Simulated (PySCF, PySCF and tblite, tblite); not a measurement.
**tetrahydropyran-4-one (C5H8O2): conformers and averaged spectra**

Which conformers does tetrahydropyran-4-one (C5H8O2) (`O=C1CCOCC1`) populate, and what do their averaged NMR parameters look like?

Programs: PySCF 2.14.0 with density-fitted response routines of our own, and tblite 0.8.0. All values are computed, except where a source is named. Atoms count from 0 throughout.

## 1. The starting structure

15 atoms, charge 0, multiplicity 1; geometry from: MMFF94s geometry.

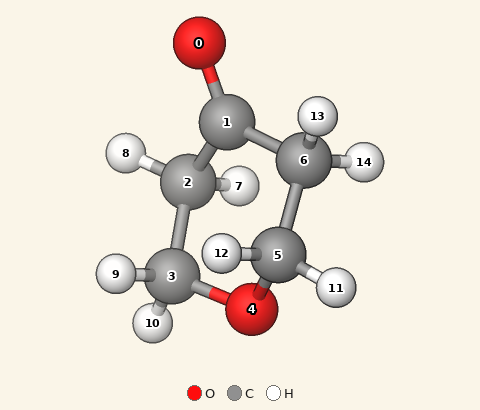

The starting geometry (oxygen red, carbon grey, hydrogen white), atoms numbered.

## 2. GFN2-xTB relaxation, conformer 1

Job settings and geometry (Å):

```
{"job": {"xc": "GFN2-xTB", "basis": "xTB", "kind": "relax"}, "charge": 0, "multiplicity": 1}
O     -0.043400    -2.235100     1.024900
C     -0.042400    -1.213600     0.320100
C      1.254200    -0.653300    -0.215900
C      1.216400     0.861900    -0.042200
O      0.032300     1.407500    -0.606500
C     -1.147800     0.950600     0.056000
C     -1.307400    -0.541700    -0.123300
H      1.301000    -0.909400    -1.276600
H      2.107200    -1.091500     0.300600
H      1.262100     1.130700     1.030700
H      2.075000     1.306200    -0.536400
H     -2.003800     1.472400    -0.373700
H     -1.091400     1.229800     1.128300
H     -2.151100    -0.914200     0.463200
H     -1.465200    -0.792300    -1.171100
```

The run is started by

```sh
$ OMP_NUM_THREADS=1 python ens_run.py task.json out
```

One launch serves the whole session.

What it wrote:

```text
step      E/eV     max force
  0    -623.28447    3.177
  1    -623.30454    3.727
  2    -623.37719    0.595
  3    -623.38748    0.430
  4    -623.40822    0.206
  5    -623.41033    0.186
  6    -623.41291    0.093
  7    -623.41346    0.060
  8    -623.41393    0.048
  9    -623.41422    0.042
 10    -623.41448    0.033
 11    -623.41448    0.033
 12    -623.41456    0.029
 13    -623.41474    0.033
 14    -623.41485    0.045
 15    -623.41510    0.070
 16    -623.41538    0.083
 17    -623.41579    0.059
 18    -623.41626    0.053
 19    -623.41666    0.061
 20    -623.41715    0.082
 21    -623.41764    0.082
 22    -623.41806    0.056
 23    -623.41836    0.043
 24    -623.41859    0.042
 25    -623.41883    0.054
 26    -623.41909    0.054
 27    -623.41931    0.036
 28    -623.41948    0.035
 29    -623.41962    0.040
 30    -623.41980    0.046
 31    -623.42001    0.045
 32    -623.42018    0.026
 33    -623.42027    0.017
 34    -623.42032    0.015
 35    -623.42037    0.020
 36    -623.42042    0.018
 37    -623.42046    0.013
 38    -623.42048    0.012
 39    -623.42050    0.010
 40    -623.42052    0.009
 41    -623.42053    0.006
 42    -623.42053    0.004
 43    -623.42053    0.005
 44    -623.42053    0.005
 45    -623.42054    0.004
```

Gain 0.136 eV; displacement 0.08 Å root mean square.

**GFN2-xTB relaxation, conformer 2**

Job settings and geometry (Å):

```
{"job": {"xc": "GFN2-xTB", "basis": "xTB", "kind": "relax"}, "charge": 0, "multiplicity": 1}
O      0.730500    -2.238500    -0.892400
C      0.363300    -1.136500    -0.465600
C     -1.019200    -0.619700    -0.670700
C     -1.354600     0.322300     0.470400
O     -0.463400     1.427000     0.574400
C      0.865000     1.178600     0.109700
C      1.310300    -0.254300     0.319300
H     -1.725900    -1.448300    -0.697900
H     -1.041800    -0.088100    -1.629800
H     -2.372000     0.711900     0.375600
H     -1.319100    -0.221500     1.434100
H      1.530600     1.859600     0.652300
H      0.912000     1.452400    -0.939000
H      2.335100    -0.404400    -0.042800
H      1.244800    -0.532500     1.380400
```

What it wrote:

```text
step      E/eV     max force
  0    -623.15784    3.138
  1    -623.16997    3.657
  2    -623.23841    0.485
  3    -623.24740    0.347
  4    -623.26477    0.139
  5    -623.26604    0.107
  6    -623.26855    0.095
  7    -623.26947    0.080
  8    -623.27021    0.056
  9    -623.27043    0.036
 10    -623.27043    0.036
 11    -623.27052    0.031
 12    -623.27077    0.052
 13    -623.27082    0.054
 14    -623.27090    0.038
 15    -623.27103    0.015
 16    -623.27104    0.012
 17    -623.27108    0.012
 18    -623.27109    0.013
 19    -623.27111    0.010
 20    -623.27111    0.006
 21    -623.27112    0.005
 22    -623.27112    0.004
 23    -623.27112    0.005
 24    -623.27113    0.006
 25    -623.27113    0.006
 26    -623.27114    0.007
 27    -623.27114    0.007
 28    -623.27115    0.007
 29    -623.27115    0.008
 30    -623.27116    0.006
 31    -623.27116    0.004
```

Hardware: 1 thread of Arm Neoverse N1, shared host.

Relaxing gained 0.113 eV and moved the atoms by 0.03 Å on average (rms).

## 3. DFT optimisation, start 1: PBE0-D3(BJ)/def2-SVP

Job settings and geometry (Å):

```
{"job": {"kind": "geom", "xc": "PBE0", "basis": "def2-SVP", "d3": "d3bj", "grid": 1, "maxiter": 40}, "charge": 0, "multiplicity": 1}
O     -0.039223    -2.131375     1.186968
C     -0.036148    -1.253793     0.363265
C      1.219167    -0.667177    -0.238486
C      1.198628     0.857959    -0.030529
O      0.035489     1.439116    -0.559895
C     -1.125701     0.951388     0.060360
C     -1.283698    -0.566733    -0.140426
H      1.229538    -0.876893    -1.309541
H      2.103547    -1.104082     0.224613
H      1.278963     1.076487     1.045491
H      2.035817     1.327127    -0.551181
H     -1.960764     1.487241    -0.395503
H     -1.104577     1.173006     1.138622
H     -2.161540    -0.933208     0.391244
H     -1.393912    -0.771074    -1.206914
```

What it wrote:

```text
step      E/eV     max force
  0     -9391.95874   0.6121
  1     -9391.98547   0.4401
  2     -9391.98463   0.3351
  3     -9391.98718   0.0425
  4     -9391.98750   0.0853
  5     -9391.98766   0.0414
  6     -9391.98774   0.0042
```

Run time: 81 s. Hardware: 1 thread of Arm Neoverse N1, shared host; peak memory 0.59 GiB.

The energy fell by 0.029 eV, and the atoms moved 0.06 Å (root mean square).

## 4. DFT optimisation, start 2: PBE0-D3(BJ)/def2-SVP

Job settings and geometry (Å):

```
{"job": {"kind": "geom", "xc": "PBE0", "basis": "def2-SVP", "d3": "d3bj", "grid": 1, "maxiter": 40}, "charge": 0, "multiplicity": 1}
O      0.734453    -2.262238    -0.903898
C      0.387021    -1.192638    -0.477043
C     -1.006667    -0.630821    -0.647487
C     -1.342861     0.328228     0.491359
O     -0.466288     1.435564     0.571540
C      0.848926     1.191261     0.111550
C      1.295080    -0.257619     0.289839
H     -1.733589    -1.441491    -0.702539
H     -1.031498    -0.094945    -1.601021
H     -2.343590     0.749614     0.359515
H     -1.328021    -0.223281     1.444391
H      1.493762     1.867413     0.680449
H      0.923852     1.463628    -0.952918
H      2.328211    -0.390408    -0.032352
H      1.236795    -0.534277     1.346704
```

What it wrote:

```text
step      E/eV     max force
  0     -9391.76898   0.5598
  1     -9391.79157   0.1204
  2     -9391.79224   0.0185
```

It took 36 s on 1 thread of Arm Neoverse N1, shared host; peak memory 0.59 GiB.

Gain 0.023 eV; displacement 0.03 Å root mean square.

## 5. Shieldings, conformer 1: PBE0/pcSseg-1 in chloroform

Job settings and geometry (Å):

```
{"job": {"xc": "PBE0", "basis": "pcSseg-1", "solvent": "chloroform", "kind": "nmr", "pop": true}, "charge": 0, "multiplicity": 1}
O     -0.048452    -2.239448     1.054150
C     -0.038086    -1.274113     0.330383
C      1.231358    -0.652808    -0.208554
C      1.196787     0.868658    -0.042721
O      0.034165     1.420244    -0.594952
C     -1.123611     0.961979     0.046357
C     -1.292338    -0.551561    -0.109128
H      1.290267    -0.886605    -1.285866
H      2.098043    -1.104431     0.294632
H      1.270176     1.124746     1.034534
H      2.051261     1.335695    -0.553033
H     -1.974541     1.496569    -0.399493
H     -1.094316     1.221104     1.124987
H     -2.149383    -0.933167     0.463776
H     -1.455745    -0.778874    -1.176984
```

What it wrote:

```text
coarse grid: 12568 points
cycle   1  E = -345.1528136430  dE =  1.072e+00  |g| = 8.771e-01  |ddm| = 3.397e+00
cycle   2  E = -344.8337758898  dE =  3.190e-01  |g| = 1.580e+00  |ddm| = 2.095e+00
cycle   3  E = -345.2900569644  dE = -4.563e-01  |g| = 1.755e-01  |ddm| = 1.540e+00
cycle   4  E = -345.2959439715  dE = -5.887e-03  |g| = 6.954e-02  |ddm| = 1.728e-01
cycle   5  E = -345.2967596114  dE = -8.156e-04  |g| = 1.879e-02  |ddm| = 5.712e-02
cycle   6  E = -345.2968245828  dE = -6.497e-05  |g| = 5.171e-03  |ddm| = 1.645e-02
cycle   7  E = -345.2968294020  dE = -4.819e-06  |g| = 8.704e-04  |ddm| = 3.744e-03
final grid: 121432 points
cycle   8  E = -345.3607565770  dE = -1.590e-05  |g| = 1.447e-02  |ddm| = 2.497e-02
cycle   9  E = -345.3606737820  dE =  8.280e-05  |g| = 2.571e-02  |ddm| = 2.637e-02
cycle  10  E = -345.3607951411  dE = -1.214e-04  |g| = 2.358e-03  |ddm| = 1.809e-02
cycle  11  E = -345.3607961542  dE = -1.013e-06  |g| = 2.976e-04  |ddm| = 1.575e-03
cycle  12  E = -345.3607961664  dE = -1.219e-08  |g| = 1.440e-04  |ddm| = 3.436e-04
cycle  13  E = -345.3607961706  dE = -4.175e-09  |g| = 2.184e-05  |ddm| = 1.334e-04
cycle  14  E = -345.3607961707  dE = -9.811e-11  |g| = 4.389e-06  |ddm| = 2.442e-05
converged SCF energy = -345.3607961707

GIAO shielding tensors (ppm)
atom      isotropic    diamagn.    paramagn.     s11        s22        s33       span
  0 O     -305.491     399.410    -704.901   -848.412   -381.058    312.997   1161.409
  1 C      -29.625     248.843    -278.467   -109.775    -90.094    110.995    220.770
  2 C      138.691     252.016    -113.325    121.556    132.682    161.836     40.280
  3 C      114.782     245.032    -130.250     82.693     94.623    167.032     84.339
  4 O      287.633     396.739    -109.106    238.727    299.145    325.027     86.300
  5 C      114.769     245.009    -130.240     82.658     94.592    167.057     84.398
  6 C      138.710     252.020    -113.310    121.534    132.652    161.942     40.408
  7 H       28.637      29.599      -0.961     26.250     26.788     32.874      6.623
  8 H       29.304      29.869      -0.565     26.000     27.829     34.083      8.084
  9 H       27.742      29.492      -1.749     22.791     27.555     32.880     10.089
 10 H       26.979      28.156      -1.176     22.476     26.073     32.389      9.913
 11 H       26.979      28.151      -1.171     22.480     26.072     32.386      9.906
 12 H       27.741      29.486      -1.746     22.781     27.560     32.881     10.100
 13 H       29.305      29.871      -0.567     26.002     27.832     34.081      8.079
 14 H       28.637      29.592      -0.955     26.250     26.784     32.877      6.628
```

Wall time 29 s (1 thread of Arm Neoverse N1, shared host); peak memory 0.96 GiB.

This run: HOMO -7.26 eV, LUMO -0.57 eV; dipole 2.19 D.

## 6. Single-point energy, conformer 1: PBE0/def2-TZVP in chloroform

Changed since step 5:

```diff
@@ -1,2 +1,2 @@
-{"job": {"xc": "PBE0", "basis": "pcSseg-1", "solvent": "chloroform", "kind": "nmr", "pop": true}, "charge": 0, "multiplicity": 1}
+{"job": {"xc": "PBE0", "basis": "def2-TZVP", "solvent": "chloroform", "kind": "sp"}, "charge": 0, "multiplicity": 1}
 O     -0.048452    -2.239448     1.054150
```

What it wrote:

```text
coarse grid: 12568 points
cycle   1  E = -345.3913425477  dE =  1.063e+00  |g| = 8.966e-01  |ddm| = 2.899e+00
cycle   2  E = -345.0434373816  dE =  3.479e-01  |g| = 1.644e+00  |ddm| = 6.962e+00
cycle   3  E = -345.5335455984  dE = -4.901e-01  |g| = 1.802e-01  |ddm| = 5.813e+00
cycle   4  E = -345.5395092494  dE = -5.964e-03  |g| = 7.818e-02  |ddm| = 1.970e-01
cycle   5  E = -345.5405537410  dE = -1.044e-03  |g| = 2.168e-02  |ddm| = 9.544e-02
cycle   6  E = -345.5406386198  dE = -8.488e-05  |g| = 5.561e-03  |ddm| = 3.012e-02
cycle   7  E = -345.5406441077  dE = -5.488e-06  |g| = 9.212e-04  |ddm| = 1.150e-02
final grid: 121432 points
cycle   8  E = -345.5300135261  dE = -5.884e-05  |g| = 1.392e-02  |ddm| = 8.733e-02
cycle   9  E = -345.5299368995  dE =  7.663e-05  |g| = 2.473e-02  |ddm| = 3.236e-02
cycle  10  E = -345.5300484488  dE = -1.115e-04  |g| = 2.407e-03  |ddm| = 2.799e-02
cycle  11  E = -345.5300494692  dE = -1.020e-06  |g| = 4.488e-04  |ddm| = 3.939e-03
cycle  12  E = -345.5300494979  dE = -2.870e-08  |g| = 1.853e-04  |ddm| = 5.573e-04
cycle  13  E = -345.5300495046  dE = -6.688e-09  |g| = 3.869e-05  |ddm| = 2.036e-04
cycle  14  E = -345.5300495049  dE = -3.150e-10  |g| = 5.070e-06  |ddm| = 5.153e-05
converged SCF energy = -345.5300495049
```

Wall time 32 s (1 thread of Arm Neoverse N1, shared host); peak memory 0.98 GiB.

This run: HOMO -7.24 eV, LUMO -0.59 eV; dipole 2.34 D.

## 7. Shieldings, conformer 2: PBE0/pcSseg-1 in chloroform

Job settings and geometry (Å):

```
{"job": {"xc": "PBE0", "basis": "pcSseg-1", "solvent": "chloroform", "kind": "nmr", "pop": false}, "charge": 0, "multiplicity": 1}
O      0.731364    -2.262587    -0.892383
C      0.384545    -1.187895    -0.473311
C     -1.016381    -0.636286    -0.635471
C     -1.353434     0.334658     0.486424
O     -0.462022     1.421221     0.568010
C      0.854663     1.198198     0.122159
C      1.304168    -0.246784     0.276374
H     -1.732039    -1.469142    -0.696064
H     -1.051671    -0.110814    -1.607595
H     -2.360380     0.755532     0.341763
H     -1.374452    -0.215894     1.448618
H      1.507850     1.868443     0.701866
H      0.954511     1.498216    -0.940647
H      2.338759    -0.400549    -0.063503
H      1.270106    -0.538327     1.341848
```

What it wrote:

```text
coarse grid: 12568 points
cycle   1  E = -345.1418270866  dE =  1.074e+00  |g| = 8.877e-01  |ddm| = 3.422e+00
cycle   2  E = -344.8130703074  dE =  3.288e-01  |g| = 1.603e+00  |ddm| = 2.121e+00
cycle   3  E = -345.2819445489  dE = -4.689e-01  |g| = 1.805e-01  |ddm| = 1.572e+00
cycle   4  E = -345.2881400561  dE = -6.196e-03  |g| = 7.040e-02  |ddm| = 1.768e-01
cycle   5  E = -345.2889731425  dE = -8.331e-04  |g| = 1.836e-02  |ddm| = 5.718e-02
cycle   6  E = -345.2890350497  dE = -6.191e-05  |g| = 5.217e-03  |ddm| = 1.588e-02
cycle   7  E = -345.2890399684  dE = -4.919e-06  |g| = 8.760e-04  |ddm| = 3.669e-03
final grid: 121432 points
cycle   8  E = -345.3535880126  dE = -1.850e-05  |g| = 1.556e-02  |ddm| = 2.901e-02
cycle   9  E = -345.3534924154  dE =  9.560e-05  |g| = 2.767e-02  |ddm| = 2.867e-02
cycle  10  E = -345.3536323149  dE = -1.399e-04  |g| = 2.481e-03  |ddm| = 1.950e-02
cycle  11  E = -345.3536334193  dE = -1.104e-06  |g| = 3.299e-04  |ddm| = 1.670e-03
cycle  12  E = -345.3536334351  dE = -1.584e-08  |g| = 1.426e-04  |ddm| = 3.527e-04
cycle  13  E = -345.3536334393  dE = -4.151e-09  |g| = 2.587e-05  |ddm| = 1.416e-04
cycle  14  E = -345.3536334394  dE = -1.415e-10  |g| = 3.831e-06  |ddm| = 2.653e-05
converged SCF energy = -345.3536334394

GIAO shielding tensors (ppm)
atom      isotropic    diamagn.    paramagn.     s11        s22        s33       span
  0 O     -304.497     399.274    -703.771   -863.858   -387.113    337.480   1201.338
  1 C      -31.952     249.586    -281.538   -109.555    -90.370    104.068    213.623
  2 C      142.346     253.121    -110.775    129.920    132.296    164.823     34.904
  3 C      122.490     244.139    -121.650     94.796    104.260    168.413     73.617
  4 O      330.778     395.690     -64.912    281.765    316.566    394.004    112.239
  5 C      122.528     244.140    -121.612     94.952    104.240    168.392     73.440
  6 C      142.366     253.153    -110.787    130.289    132.117    164.694     34.404
  7 H       29.117      29.438      -0.321     25.389     27.998     33.963      8.574
  8 H       28.353      29.653      -1.299     25.335     26.994     32.732      7.397
  9 H       27.146      27.858      -0.711     22.598     26.258     32.583      9.984
 10 H       27.203      29.613      -2.409     22.743     25.953     32.914     10.171
 11 H       27.154      27.855      -0.701     22.613     26.263     32.586      9.973
 12 H       27.194      29.607      -2.413     22.743     25.940     32.900     10.157
 13 H       29.114      29.439      -0.325     25.383     27.999     33.959      8.576
 14 H       28.377      29.677      -1.300     25.360     27.014     32.758      7.399
```

Wall time 26 s (1 thread of Arm Neoverse N1, shared host); peak memory 0.95 GiB.

Key values: HOMO -7.16 eV, LUMO -0.54 eV; dipole 1.78 D.

## 8. Single-point energy, conformer 2: PBE0/def2-TZVP in chloroform

Changed since step 7:

```diff
@@ -1,2 +1,2 @@
-{"job": {"xc": "PBE0", "basis": "pcSseg-1", "solvent": "chloroform", "kind": "nmr", "pop": false}, "charge": 0, "multiplicity": 1}
+{"job": {"xc": "PBE0", "basis": "def2-TZVP", "solvent": "chloroform", "kind": "sp"}, "charge": 0, "multiplicity": 1}
 O      0.731364    -2.262587    -0.892383
```

What it wrote:

```text
coarse grid: 12568 points
cycle   1  E = -345.3800189248  dE =  1.065e+00  |g| = 9.070e-01  |ddm| = 2.906e+00
cycle   2  E = -345.0197159795  dE =  3.603e-01  |g| = 1.669e+00  |ddm| = 4.464e+00
cycle   3  E = -345.5252694207  dE = -5.056e-01  |g| = 1.836e-01  |ddm| = 3.668e+00
cycle   4  E = -345.5314222881  dE = -6.153e-03  |g| = 7.965e-02  |ddm| = 1.970e-01
cycle   5  E = -345.5325080174  dE = -1.086e-03  |g| = 2.133e-02  |ddm| = 8.339e-02
cycle   6  E = -345.5325899268  dE = -8.191e-05  |g| = 5.673e-03  |ddm| = 2.345e-02
cycle   7  E = -345.5325956478  dE = -5.721e-06  |g| = 9.430e-04  |ddm| = 7.566e-03
final grid: 121432 points
cycle   8  E = -345.5230161518  dE = -6.441e-05  |g| = 1.491e-02  |ddm| = 6.344e-02
cycle   9  E = -345.5229302823  dE =  8.587e-05  |g| = 2.633e-02  |ddm| = 3.037e-02
cycle  10  E = -345.5230559522  dE = -1.257e-04  |g| = 2.557e-03  |ddm| = 2.264e-02
cycle  11  E = -345.5230570900  dE = -1.138e-06  |g| = 4.991e-04  |ddm| = 3.020e-03
cycle  12  E = -345.5230571266  dE = -3.653e-08  |g| = 1.890e-04  |ddm| = 5.840e-04
cycle  13  E = -345.5230571336  dE = -6.998e-09  |g| = 4.312e-05  |ddm| = 2.261e-04
cycle  14  E = -345.5230571340  dE = -3.992e-10  |g| = 4.921e-06  |ddm| = 4.850e-05
converged SCF energy = -345.5230571340
```

Wall time 32 s (1 thread of Arm Neoverse N1, shared host); peak memory 0.98 GiB.

Key values: HOMO -7.15 eV, LUMO -0.55 eV; dipole 1.97 D.

## 9. Couplings, conformer 1: B3LYP/pcSseg-1+pcJ-1

Job settings and geometry (Å):

```
{"job": {"xc": "B3LYP", "basis": {"default": "pcSseg-1", "H": "pcJ-1"}, "nuclei": ["H", "F", "P", "Si", "B"], "kind": "j"}, "charge": 0, "multiplicity": 1}
O     -0.048452    -2.239448     1.054150
C     -0.038086    -1.274113     0.330383
C      1.231358    -0.652808    -0.208554
C      1.196787     0.868658    -0.042721
O      0.034165     1.420244    -0.594952
C     -1.123611     0.961979     0.046357
C     -1.292338    -0.551561    -0.109128
H      1.290267    -0.886605    -1.285866
H      2.098043    -1.104431     0.294632
H      1.270176     1.124746     1.034534
H      2.051261     1.335695    -0.553033
H     -1.974541     1.496569    -0.399493
H     -1.094316     1.221104     1.124987
H     -2.149383    -0.933167     0.463776
H     -1.455745    -0.778874    -1.176984
```

What it wrote:

```text
coarse grid: 12568 points
cycle   1  E = -345.5047954910  dE =  1.039e+00  |g| = 9.802e-01  |ddm| = 3.092e+00
cycle   2  E = -344.9551593070  dE =  5.496e-01  |g| = 1.950e+00  |ddm| = 3.129e+00
cycle   3  E = -345.6717731002  dE = -7.166e-01  |g| = 2.540e-01  |ddm| = 2.477e+00
cycle   4  E = -345.6840202737  dE = -1.225e-02  |g| = 1.059e-01  |ddm| = 2.762e-01
cycle   5  E = -345.6859013614  dE = -1.881e-03  |g| = 3.199e-02  |ddm| = 9.836e-02
cycle   6  E = -345.6860918407  dE = -1.905e-04  |g| = 7.930e-03  |ddm| = 2.890e-02
cycle   7  E = -345.6861033705  dE = -1.153e-05  |g| = 1.316e-03  |ddm| = 6.310e-03
cycle   8  E = -345.6861036866  dE = -3.161e-07  |g| = 4.633e-04  |ddm| = 1.987e-03
final grid: 121432 points
cycle   9  E = -345.7639249803  dE = -4.160e-05  |g| = 6.480e-03  |ddm| = 2.226e-02
cycle  10  E = -345.7639072312  dE =  1.775e-05  |g| = 1.154e-02  |ddm| = 1.183e-02
cycle  11  E = -345.7639331390  dE = -2.591e-05  |g| = 1.943e-03  |ddm| = 9.017e-03
cycle  12  E = -345.7639338258  dE = -6.868e-07  |g| = 2.898e-04  |ddm| = 1.703e-03
cycle  13  E = -345.7639338356  dE = -9.881e-09  |g| = 1.698e-04  |ddm| = 3.357e-04
cycle  14  E = -345.7639338409  dE = -5.282e-09  |g| = 2.973e-05  |ddm| = 1.591e-04
cycle  15  E = -345.7639338411  dE = -1.678e-10  |g| = 6.315e-06  |ddm| = 3.233e-05
converged SCF energy = -345.7639338411

Indirect spin-spin couplings (Hz)
  i      j    bonds     total        FC       PSO       DSO        SD
  7 H    8 H    2    -15.278   -15.308     1.956    -1.926         -
  7 H    9 H    3     13.862    14.248     2.199    -2.585         -
  7 H   10 H    3      8.389     8.398    -0.009    -0.001         -
  7 H   11 H    5     -0.240    -0.018     1.014    -1.236         -
  7 H   12 H    5     -0.297    -0.023     1.372    -1.646         -
  7 H   13 H    4     -0.265    -0.030     1.351    -1.586         -
  7 H   14 H    4      1.224     1.073    -1.016     1.167         -
  8 H    9 H    3      2.675     2.652    -0.007     0.030         -
  8 H   10 H    3      1.250     1.329     0.391    -0.471         -
  8 H   11 H    5      0.374     0.670     1.557    -1.853         -
  8 H   12 H    5     -0.244    -0.059     0.826    -1.011         -
  8 H   13 H    4      2.132     2.417     1.504    -1.789         -
  8 H   14 H    4     -0.272    -0.037     1.350    -1.585         -
  9 H   10 H    2    -12.931   -12.825     1.718    -1.823         -
  9 H   11 H    4     -0.619    -0.307     1.428    -1.740         -
  9 H   12 H    4      0.250    -0.026    -1.657     1.933         -
  9 H   13 H    5     -0.243    -0.059     0.821    -1.005         -
  9 H   14 H    5     -0.298    -0.024     1.372    -1.646         -
 10 H   11 H    4      1.187     1.484     1.756    -2.053         -
 10 H   12 H    4     -0.620    -0.308     1.427    -1.739         -
 10 H   13 H    5      0.378     0.674     1.557    -1.853         -
 10 H   14 H    5     -0.242    -0.019     1.018    -1.241         -
 11 H   12 H    2    -12.937   -12.831     1.718    -1.823         -
 11 H   13 H    3      1.229     1.309     0.395    -0.475         -
 11 H   14 H    3      8.429     8.438    -0.012     0.003         -
 12 H   13 H    3      2.714     2.690    -0.014     0.038         -
 12 H   14 H    3     13.865    14.251     2.198    -2.584         -
 13 H   14 H    2    -15.305   -15.335     1.955    -1.924         -
```

Run time: 38 s. Hardware: 1 thread of Arm Neoverse N1, shared host; peak memory 0.91 GiB.

In short: HOMO -6.95 eV, LUMO -0.86 eV; dipole 1.81 D.

[end of part 1 of 2]
